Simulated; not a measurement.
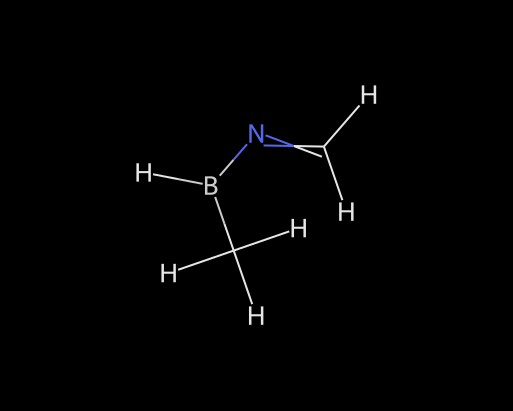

Source: calculation with the program.

Skeletal drawing of a molecule.

Write the SMILES.

C=NBC

Give the formula, hydrogens included.

C2H6BN.

An optimisation with PBE0-D4/def2-TZVP gave a structure of which point group?

Cs. Other conformers may differ.

The PBE0-D4/def2-TZVP relaxation behind this (10 atoms in its input) took 31 s of wall time on 2 threads of Arm Neoverse V2. The host was shared, and the program was a development build.
